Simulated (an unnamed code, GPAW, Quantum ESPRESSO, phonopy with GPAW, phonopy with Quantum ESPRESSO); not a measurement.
**GaSi (Pm-3m): modes at Γ in several programs**

Wanted: relaxed cell and Γ modes of GaSi (Pm-3m), from more than one program.

Method: DFT PBE, scalar-relativistic, plane waves, PAW (first level), in the unnamed code.

The structure was built from a prototype and need not be the compound's stable phase.

**1. The structure**

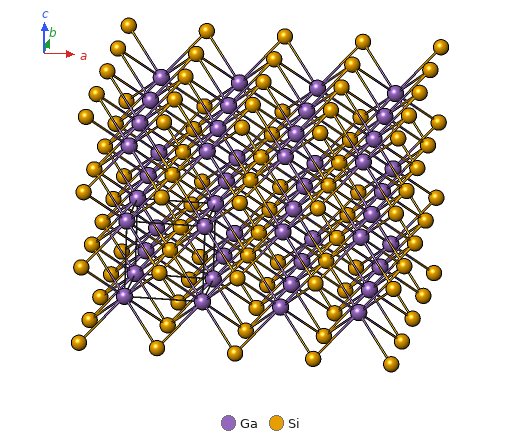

The cell as given, slightly off an axis (gallium purple, silicon orange). 3×3×2 cells are drawn. Some periodic images of atoms are drawn too.

**2. A first look**

A cheap run with smearing and empty bands tells whether the crystal has a gap, which sets the smearing width and the k meshes later on.

The input, input.yaml:

```yaml
crystal:
  lattice:
    - [3.18469252, 0.0, 0.0]
    - [0.0, 3.18469252, 0.0]
    - [0.0, 0.0, 3.18469252]
  atoms:
    - { symbol: Ga, position: [0.0, 0.0, 0.0] }
    - { symbol: Si, position: [0.5, 0.5, 0.5] }
kpoints:
  mp_grid: { grid: [6, 6, 6] }
hamiltonian:
  xc: pbe
scf:
  occupations: { method: gaussian, width: 0.1 }
output:
  forces: true
  stress: true
  eigenvalues: true
```

Command:

```bash
dft run input.yaml --threads 2 --pin off --max-ram 5120MiB --backend cpu --events-out ev --progress --plain --runs-dir out
```

Numbers of over 12 decimals in the logs are rounded to 6 here.

Log:

```text
Engine: dft, aarch64-unknown-linux-gnu
Pseudopotentials: kind: paw
Pseudopotential: Ga, paw, valence charge 13, recommended cutoff 420 eV (normal), Ga.paw
Pseudopotential: Si, paw, valence charge 4, recommended cutoff 420 eV (normal), Si.paw
Functional definition: PBE
  parameter kappa = 0.804
  parameter beta = 0.066725
  exchange = pbe_x(kappa = kappa, mu = beta*pi^2/3)
  correlation = pbe_c(beta = beta)
Crystal: 2 atoms, lattice volume = 32.300 Å³
Basis set: ecut = 420 eV, 619 PW (Γ), exchange–correlation on 48×48×48 points (8 copies of the dense FFT grid, shifted against one another)
Bands: 13, of which v1, the nominal top of the filled ones, is band 9 counted from 1 (8 counted from 0)
Symmetry: 48 space group operations
Space group: Pm-3m (ITA 221), of the structure as read, at distance tolerance 3.2e-5 Å
k-points: 20 of 216
Non-local potential: Ga, projectors of the file, l = 0: 2, l = 1: 2, l = 2: 3, l = 3: 1
[...]
E_ewald      = -1375.222896
  E_smearing   = -0.002469  (= −TS)
  E_closure    = -0.000000  (closes the sum)
  Σ components = -4418.086801   (vs F -4418.086801, Δ=0.00e0)
--- Forces (eV/Å), atoms counted from 1 ---
  atom   1  Ga    -0.00000000    -0.00000000     0.00000000
  atom   2  Si     0.00000000     0.00000000     0.00000000
  max |Σ_I F_I| component: 1.60e-31 eV/Å
--- Stress (GPa, compression-positive) ---
        2.498176       0.000000       0.000000
        0.000000       2.498176       0.000000
        0.000000       0.000000       2.498176
  P = ⅓ Tr σ = 2.4982 GPa (24.982 kbar)
--- Band table (eV; the first three rows and the last of 20) ---
  k-point 0: bands = [... 5 lower, -2.3113, 10.9834, 10.9834, 10.9834, 12.0753, 14.6119, 14.6119, 23.0197, ... 4 higher]
  k-point 1: bands = [... 5 lower, -1.9042, 7.7425, 11.3901, 11.3901, 13.1394, 14.9463, 17.7377, 20.5180, ... 4 higher]
  k-point 2: bands = [... 5 lower, -0.6836, 4.2550, 12.5718, 12.5718, 14.2776, 15.8836, 17.3909, 17.3909, ... 4 higher]
  k-point 19: bands = [... 5 lower, 6.5444, 8.7917, 8.7917, 8.7917, 8.9025, 9.4288, 9.4288, 9.4288, ... 4 higher]
[key lines of the parts left out:]
SCF converged after 6 iterations
Free energy (F): -4418.086801 eV
Fermi energy:    10.779943 eV
```

It took 0.91 s on 2 threads of Arm Neoverse N1, shared host; peak memory 0.27 GiB; 1.6 s of CPU time.

Numbers from this step:

| Property | Result |
| --- | --- |
| pressure | 2.498 GPa |
| volume per atom | 16.15 Å³ |
| gap on the k-mesh | 0 eV |

No gap opens on this mesh, so smearing is kept; the start stands at 2.5 GPa.

**3. Relaxation**

Harmonic phonons need atoms free of forces, and the cell at zero pressure is wanted, so the reference level first brings cell and atoms to rest.

input.yaml, the sections that differ from step 2:

```yaml
kpoints:
  mp_grid: { grid: [12, 12, 12] }
output:
  forces: true
  stress: true
  eigenvalues: true
  write_density: true
  write_potential: true
  elf: true
  volumetric_format: npy
relax:
  adjacent_minimum: "off"
  f_tol: 0.005
  max_steps: 80
  cell: { stress_tol: 0.05 }
# crystal, hamiltonian, scf: as in step 2
```

Log:

```text
[...]
Crystal: 2 atoms, lattice volume = 32.300 Å³
Basis set: ecut = 420 eV, 619 PW (Γ), exchange–correlation on 48×48×48 points (8 copies of the dense FFT grid, shifted against one another)
Bands: 13, of which v1, the nominal top of the filled ones, is band 9 counted from 1 (8 counted from 0)
Symmetry: 48 space group operations
[...]
k-points: 84 of 1728
[...]
SCF iter   1: F=—  HF=-4418.047513 eV  |F-HF|=—  |Δ(HF+E_count)|=         —  Δρ=1.19e-3  dr2=2.16e-4  ethr=1.77e-3  ⟨swp⟩=5.1  Hψ=13876  notcnv=0  defer=10
[...]
SCF iter   6: F=-4418.047483 eV  HF=-4418.047483 eV  |F-HF|=3.86e-8  |Δ(HF+E_count)|=   1.07e-7  Δρ=1.22e-5  dr2=2.86e-8  ethr=5.88e-10  ⟨swp⟩=10.5  Hψ=7780  notcnv=0
SCF 1 converged in 6 iterations: F = -4418.047483 eV  dr2 = 2.86e-8
[...]
relax step   1: F+E_penalty+E_count = -4418.04748308 eV  Δ(F+E_penalty+E_count) = +0.000e0 eV  max|allowed force component| = 1.381e-30 eV/Å  Δτ_max = 0.0000 Å  P = +4.229 GPa  Ω = 32.300 Å³  (6 SCF iters, dr2 threshold 1.00e-7 eV, accepted)
[...]
relax step   2: F+E_penalty+E_count = -4418.06993661 eV  Δ(F+E_penalty+E_count) = -2.245e-2 eV  max|allowed force component| = 4.930e-31 eV/Å  Δτ_max = 0.0000 Å  P = -0.104 GPa  Ω = 34.182 Å³  energy of the carried Pulay correction = -5.021e-4 eV  (5 SCF iters, dr2 threshold 2.00e-7 eV, accepted)
[...]
relax step   4: F+E_penalty+E_count = -4418.07045344 eV  Δ(F+E_penalty+E_count) = -4.876e-4 eV  max|allowed force component| = 1.335e-31 eV/Å  Δτ_max = 0.0000 Å  P = -0.009 GPa  Ω = 34.134 Å³  stress off target by 8.60e-3 GPa  SCF on the basis re-selected at this cell (its energy is not comparable with the rows above)  (6 SCF iters)
basis re-selected at this cell: Δ(F+E_penalty+E_count) = -4.876e-4 eV, ΔP = +0.001 GPa vs the last step (what re-selecting the basis moved, of the pressure what is left beyond the Pulay correction that the steps carried, after the strain that the cell walked since its last selection, with what the two solves' SCF thresholds leave and, on support functions, any second-order correction that the steps lacked; it is no m [...]
SCF converged after 6 iterations
Free energy (F): -4418.070453 eV
[...]
Internal energy: -4418.067092 eV  (E = F + TS)
E sigma→0 (E₀):  -4418.068773 eV
Entropy (-TS):   -0.003361 eV (-1.681 meV/atom)
Fermi energy:    9.771961 eV
[...]
--- Stress (GPa, compression-positive) ---
       -0.008604      -0.000000      -0.000000
       -0.000000      -0.008604       0.000000
       -0.000000       0.000000      -0.008604
  P = ⅓ Tr σ = -0.0086 GPa (-0.086 kbar)
--- Band table (eV; the first three rows and the last of 84) ---
  k-point 0: bands = [... 5 lower, -2.6010, 10.2357, 10.2357, 10.2357, 10.8189, 13.9237, 13.9237, 21.5823, ... 4 higher]
  k-point 1: bands = [... 5 lower, -2.5034, 8.8444, 10.3332, 10.3332, 11.5333, 14.0061, 14.8369, 20.8002, ... 4 higher]
  k-point 2: bands = [... 5 lower, -2.2102, 7.0401, 10.6235, 10.6235, 12.0225, 14.2510, 16.8275, 19.3535, ... 4 higher]
  k-point 83: bands = [... 5 lower, 5.6397, 7.9343, 8.1518, 8.1518, 8.1518, 8.8431, 8.8431, 8.8431, ... 4 higher]
--- Relaxed structure (3 steps of the walk, 3 accepted, 1 SCFs on fresh bases) ---
  F+E_penalty+E_count = -4418.07045344 eV   max|allowed force component| = 1.335e-31 eV/Å   (the final SCF, on the basis selected at the relaxed cell)
  cell:  # Å, volume = 34.1339 Å³
    - [3.243860, 0, 0]
    - [0, 3.243860, 0]
    - [0, 0, 3.243860]
  atoms:
    - { symbol: Ga, position: [0, 0, 0] }
    - { symbol: Si, position: [0.5, 0.5, 0.5] }
```

Run time: 9.8 s. Hardware: 2 threads; peak memory 0.35 GiB; 19 s of CPU time.

Relaxation path:

| step | energy less that of the first step (eV) | largest force component (eV/Å) | pressure (GPa) | volume (Å³) |
| --- | --- | --- | --- | --- |
| 1 | 0.0000 | 0.0000 | 4.23 | 32.30 |
| 2 | -0.0225 | 0.0000 | -0.10 | 34.18 |
| 3 | -0.0225 | 0.0000 | -0.01 | 34.13 |
| 4* | -0.0230 | 0.0000 | -0.01 | 34.13 |

Relaxation steps marked * repeat the geometry before them on a plane-wave basis chosen anew for their cell, so energy and pressure can jump there.

The run keeps the 48 symmetry operations that it works with, so distortions that break them were not tested.

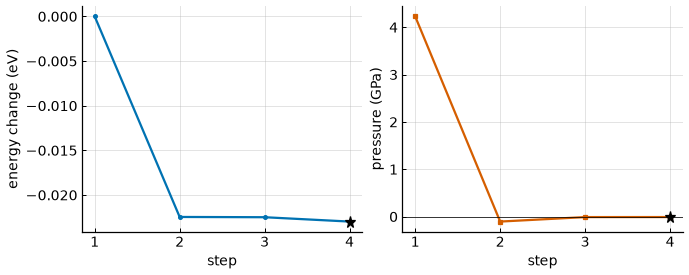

Energy and pressure along the relaxation. Stars mark steps on a basis chosen anew.

| conventional cell, symmetrised | before | after | change |
| --- | --- | --- | --- |
| a (Å) | 3.185 | 3.244 | +1.9 % |
| b (Å) | 3.185 | 3.244 | +1.9 % |
| c (Å) | 3.185 | 3.244 | +1.9 % |
| volume (Å³/atom) | 16.15 | 17.07 | +5.7 % |

Final coordinates:

```
Ga Si
1.0
     3.24386    0.00000    0.00000
     0.00000    3.24386    0.00000
     0.00000    0.00000    3.24386
Ga Si
1 1
Direct
  0.00000 0.00000 0.00000
  0.50000 0.50000 0.50000
```

Worked out from the results:

```yaml
pressure: -0.008604 GPa
volume_per_atom: 17.07 Å³
```

**4. Tight relaxation**

Linear response wants forces and stress near zero, so the relaxation is tightened. Mesh or smearing change with it, which can move the cell a little.

The input, input.yaml:

```yaml
crystal:
  lattice:
    - [3.2438597276, 0.0, 0.0]
    - [0.0, 3.2438597276, 0.0]
    - [0.0, 0.0, 3.2438597276]
  atoms:
    - { symbol: Ga, position: [0.0, 0.0, 0.0] }
    - { symbol: Si, position: [0.5, 0.5, 0.5] }
kpoints:
  mp_grid: { grid: [12, 12, 12] }
hamiltonian:
  xc: pbe
scf:
  occupations: { method: methfessel_paxton, width: 0.15 }
output:
  forces: true
  stress: true
  eigenvalues: true
relax:
  adjacent_minimum: "off"
  f_tol: 0.001
  max_steps: 60
  cell: { stress_tol: 0.01 }
```

Log:

```text
[...]
Crystal: 2 atoms, lattice volume = 34.134 Å³
Basis set: ecut = 420 eV, 691 PW (Γ), exchange–correlation on 48×48×48 points (8 copies of the dense FFT grid, shifted against one another)
Bands: 13, of which v1, the nominal top of the filled ones, is band 9 counted from 1 (8 counted from 0)
Symmetry: 48 space group operations
[...]
k-points: 84 of 1728
[...]
SCF iter   1: F=—  HF=-4418.068666 eV  |F-HF|=—  |Δ(HF+E_count)|=         —  Δρ=1.17e-3  dr2=2.42e-4  ethr=1.77e-3  ⟨swp⟩=5.1  Hψ=13703  notcnv=0  defer=4
[...]
SCF iter   6: F=-4418.068636 eV  HF=-4418.068636 eV  |F-HF|=6.42e-9  |Δ(HF+E_count)|=   6.02e-8  S|Δr|=    0.00e0  Δρ=4.42e-6  dr2=4.76e-9  ethr=5.88e-10  ⟨swp⟩=7.2  Hψ=5581  notcnv=0
SCF 1 converged in 6 iterations: F = -4418.068636 eV  dr2 = 4.76e-9
[...]
relax step   1: F+E_penalty+E_count = -4418.06863600 eV  Δ(F+E_penalty+E_count) = +0.000e0 eV  max|allowed force component| = 2.958e-31 eV/Å  Δτ_max = 0.0000 Å  P = +0.007 GPa  Ω = 34.134 Å³  (6 SCF iters, dr2 threshold 1.00e-7 eV, accepted)
Bands: 17, of which v1, the nominal top of the filled ones, is band 9 counted from 1 (8 counted from 0)
[...]
eigensolver tolerance schedule: the retry pair's looser diagonalisation over-reported the residual by 19001.72 of it (diagonalisation noise at an unbounded share of the residual, at the tolerance the schedule requests for it); recorded, not acted on — ethr = c·dr2/N_el stays at c = 1.0e-1
[...]
SCF 2 converged in 5 iterations: F = -4418.068636 eV  dr2 = 3.47e-13
relax step   2: F+E_penalty+E_count = -4418.06863600 eV  Δ(F+E_penalty+E_count) = -3.884e-9 eV  max|allowed force component| = 6.574e-32 eV/Å  Δτ_max = 0.0000 Å  P = +0.007 GPa  Ω = 34.134 Å³  stress off target by 6.83e-3 GPa  SCF on the basis re-selected at this cell (its energy is not comparable with the rows above)  (5 SCF iters)
[...]
SCF converged after 5 iterations
Stability not checked: this state was not tested for a lower state beside it, because cold or Methfessel-Paxton smearing, or corrected tetrahedra, fill the levels in a way that the test cannot read (fill_not_monotonic; see scf.lower_state_search)
Free energy (F): -4418.068636 eV
[...]
Internal energy: -4418.069335 eV  (E = F + TS)
E sigma→0 (E₀):  -4418.068811 eV
Entropy (-TS):   0.000699 eV (0.349 meV/atom)
Fermi energy:    9.765458 eV
[...]
--- Stress (GPa, compression-positive) ---
        0.006831      -0.000000       0.000000
       -0.000000       0.006831       0.000000
        0.000000       0.000000       0.006831
  P = ⅓ Tr σ = 0.0068 GPa (0.068 kbar)
--- Band table (eV; the first three rows and the last of 84) ---
  k-point 0: bands = [... 5 lower, -2.6009, 10.2357, 10.2357, 10.2357, 10.8191, 13.9237, 13.9237, 21.5824, ... 4 higher]
  k-point 1: bands = [... 5 lower, -2.5033, 8.8444, 10.3332, 10.3332, 11.5334, 14.0061, 14.8370, 20.8003, ... 4 higher]
  k-point 2: bands = [... 5 lower, -2.2102, 7.0402, 10.6236, 10.6236, 12.0226, 14.2510, 16.8275, 19.3536, ... 4 higher]
  k-point 83: bands = [... 5 lower, 5.6397, 7.9346, 8.1518, 8.1518, 8.1518, 8.8432, 8.8432, 8.8432, ... 4 higher]
--- Relaxed structure (1 steps of the walk, 1 accepted, 1 SCFs on fresh bases) ---
[...]
cell:  # Å, volume = 34.1339 Å³
    - [3.2438597276, 0.0, 0.0]
    - [0.0, 3.2438597276, 0.0]
    - [0.0, 0.0, 3.2438597276]
  atoms:
    - { symbol: Ga, position: [0.0, 0.0, 0.0] }
    - { symbol: Si, position: [0.5, 0.5, 0.5] }
```

Elapsed: 5.3 s, on 2 threads; peak memory 0.34 GiB; 10 s of CPU time.

Little changed from the start: no atom moved by 0.005 Å and no cell edge by 0.1 %.

Numbers from this step:

```
pressure : 0.006831 GPa
```

The pressure is down to 0.007 GPa, small enough for phonons.

**5. Reference phonons by linear response**

Linear response needs no supercell and no finite shift, so it serves as the reference.

input.yaml, the sections that differ from step 4:

```yaml
scf:
  occupations: { method: fermi_dirac, width: 0.1 }
output:
  eigenvalues: true
phonons:
  method: dfpt
# crystal, kpoints, hamiltonian: as in step 4
# relax: removed
```

Log:

```text
[...]
Crystal: 2 atoms, lattice volume = 34.134 Å³
Basis set: ecut = 420 eV, 691 PW (Γ), exchange–correlation on 48×48×48 points (8 copies of the dense FFT grid, shifted against one another)
Bands: 13, of which v1, the nominal top of the filled ones, is band 9 counted from 1 (8 counted from 0)
Symmetry: 48 space group operations
k-points: 196 of 1728 (irreducible under 8 space group operations, time reversal used)
[...]
SCF iter   1: F=—  HF=-4418.080919 eV  |F-HF|=—  |Δ(HF+E_count)|=         —  Δρ=1.23e-3  dr2=2.68e-4  ethr=1.77e-3  ⟨swp⟩=5.1  Hψ=32233  notcnv=0  defer=24
[...]
SCF iter   7: F=-4418.080857 eV  HF=-4418.080857 eV  |F-HF|=1.82e-12  |Δ(HF+E_count)|=  1.27e-10  Δρ=1.27e-7  dr2=2.97e-12  ethr=1.00e-12  ⟨swp⟩=6.4  Hψ=15884  notcnv=0
SCF 1 converged in 7 iterations: F = -4418.080857 eV  dr2 = 2.97e-12
[...]
DFPT response loops at Γ: preconditioner auto → Kerker (q_TF=auto, 2.429 Å⁻¹) (partly filled bands, converged f_vac=0.000); β = 1.00, the filter's whole step (`scf.mixing.beta` (0.50) is not read by the response loops under this deck's `scf.mixing.preconditioner`; to damp them name `kerker` or `kerker_dos`, under which they read `scf.mixing.beta`, and type it under 1.00, their step now; both keys bind the ground state too); Broyden in place of MSR1
SCF converged after 7 iterations
Free energy (F): -4418.080857 eV
[...]
Internal energy: -4418.054544 eV  (E = F + TS)
E sigma→0 (E₀):  -4418.067700 eV
Entropy (-TS):   -0.026313 eV (-13.157 meV/atom)
Fermi energy:    9.792070 eV
[...]
--- Band table (eV; the first three rows and the last of 196) ---
  k-point 0: bands = [... 5 lower, -2.6010, 10.2358, 10.2358, 10.2358, 10.8186, 13.9237, 13.9237, 21.5820, ... 4 higher]
  k-point 1: bands = [... 5 lower, -2.5034, 8.8443, 10.3333, 10.3333, 11.5331, 14.0062, 14.8370, 20.8000, ... 4 higher]
  k-point 2: bands = [... 5 lower, -2.2102, 7.0400, 10.6236, 10.6236, 12.0223, 14.2510, 16.8276, 19.3533, ... 4 higher]
  k-point 195: bands = [... 5 lower, 5.6406, 7.9330, 8.1522, 8.1522, 8.1522, 8.8425, 8.8425, 8.8425, ... 4 higher]
--- Phonons (Γ-DFPT): 2 representative perturbations + reference, on 196 of 1728 k-points (Σ response iterations 7) ---
  k mesh reduced under 8 symmetry operations, with k and −k counted as one. Each operation leaves every solved perturbation unchanged. A smaller set is not used because it would not reduce the number of displacements times k-points to solve
  ASR residual: 3.563e-5 → 0.000e0 eV/Å²; symmetrization residual: 1.862e-6 eV/Å²
  ASR residual per site (eV/Å²): 4.09e-6 3.56e-5
  Γ frequencies (cm⁻¹): 0.00 0.00 0.00 149.67 149.67 149.67
  non-analytic LO–TO correction: not included (Born effective charges unavailable; polar crystals: no LO–TO splitting at Γ)
```

Wall time 21 s (2 threads); peak memory 0.57 GiB; 40 s of CPU time.

Numbers from this step:

| Item | Value |
| --- | --- |
| sum-rule residual before enforcement | 3.56e-5 eV/Å² |
| highest optical zone-centre mode (no LO-TO term) | 149.7 cm⁻¹ |
| lowest optical zone-centre mode | 149.7 cm⁻¹ |

No LO-TO term; unit eigenvectors of the mass-weighted matrix. The modes at Γ (shares of kinetic energy by element, %):

| mode | frequency (cm⁻¹) | symmetry | Ga % | Si % |
| --- | --- | --- | --- | --- |
| 1 | 0.0 | T1u | 71 | 29 |
| 2 | 0.0 | T1u | 71 | 29 |
| 3 | 0.0 | T1u | 71 | 29 |
| 4 | 149.7 | T1u | 29 | 71 |
| 5 | 149.7 | T1u | 29 | 71 |
| 6 | 149.7 | T1u | 29 | 71 |

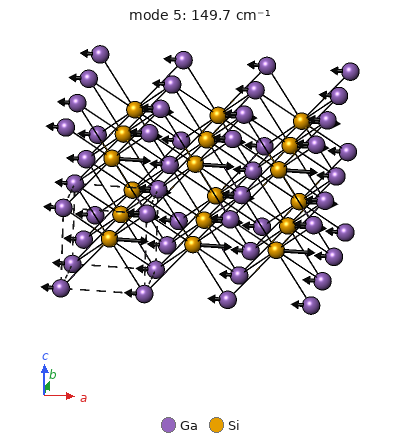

Displacement patterns of mode 5 at Γ; arrows are exaggerated. 3×3×2 cells are drawn. Some periodic images of atoms are drawn too.

The lowest optical mode at Γ lies at 150 cm⁻¹.

**6. Forces on displaced atoms, Quantum ESPRESSO PBE**

At the zone centre all cells move alike, so single atoms of the unit cell are moved, by 0.02 Å along the few directions that symmetry leaves unlike. Plane waves with SSSP efficiency potentials: the basis doesn't move with the atoms and converges with the cutoff.

This step: DFT PBE, scalar-relativistic, plane waves, SSSP efficiency pseudopotentials (Quantum ESPRESSO 7.5).

The input, forces.py:

```python
import os
import numpy as np
from ase.io import read, write
from ase.calculators.espresso import Espresso, EspressoProfile
from glob import glob

def calculator(label):
    return Espresso(profile=EspressoProfile(command='mpirun -n 2 pw.x -nk 2', pseudo_dir=os.path.abspath('pseudo')), directory=label,
                    pseudopotentials={'Ga': 'Ga.upf', 'Si': 'Si.upf'}, kpts=(12, 12, 12),
                    input_data=dict(ecutwfc=60.0, ecutrho=480.0, occupations='smearing', smearing='fd', degauss=0.00735, conv_thr=1e-10,
                                    mixing_beta=0.7, electron_maxstep=200, tprnfor=True, tstress=False))

forces = []
for name in sorted(glob('POSCAR-*')):
    atoms = read(name, format='vasp')
    atoms.calc = calculator(name.replace('POSCAR', 'disp'))
    forces.append(atoms.get_forces())
    print(name, 'energy', round(atoms.get_potential_energy(), 6), 'eV  largest force', round(float(abs(forces[-1]).max()), 5), 'eV/A', flush=True)
np.save('forces.npy', np.array(forces))
```

The input, POSCAR:

```
Ga Si
 1.0000000000000000
     3.2438597275999999    0.0000000000000000    0.0000000000000000
     0.0000000000000000    3.2438597275999999    0.0000000000000000
     0.0000000000000000    0.0000000000000000    3.2438597275999999
 Ga  Si 
   1   1
Direct
  0.0000000000000000  0.0000000000000000  0.0000000000000000
  0.5000000000000000  0.5000000000000000  0.5000000000000000
```

The input, displace.py:

```python
import phonopy
from phonopy.interface.calculator import read_crystal_structure, write_supercells_with_displacements

cell, info = read_crystal_structure('POSCAR', interface_mode='vasp')
ph = phonopy.Phonopy(cell, supercell_matrix=[1, 1, 1], primitive_matrix='P')
ph.generate_displacements(distance=0.02)
write_supercells_with_displacements('vasp', ph.supercell, ph.supercells_with_displacements)
ph.save('phonopy_disp.yaml')
print(len(ph.supercells_with_displacements), 'displaced supercells of', len(ph.supercell), 'atoms')
```

Command:

```bash
python displace.py
python forces.py
```

Log:

```text
POSCAR-001 energy -3936.000063 eV  largest force 0.03321 eV/A
POSCAR-002 energy -3936.000061 eV  largest force 0.03321 eV/A
```

The largest force component is 0.033 eV/Å.

(Continued in part 2 of 2.)

[Host names and launcher messages were left out of these logs when they were recorded.]

[Logs are printed without paths, hosts, clocks, repeated set-up lines and the standing remarks that a program may print on its own settings, such as how far it seeks lower states.]

[Hosts, paths, dates, database ids (printed as entryN), source tags and the programs' standing remarks are cut or masked in the printed files.]
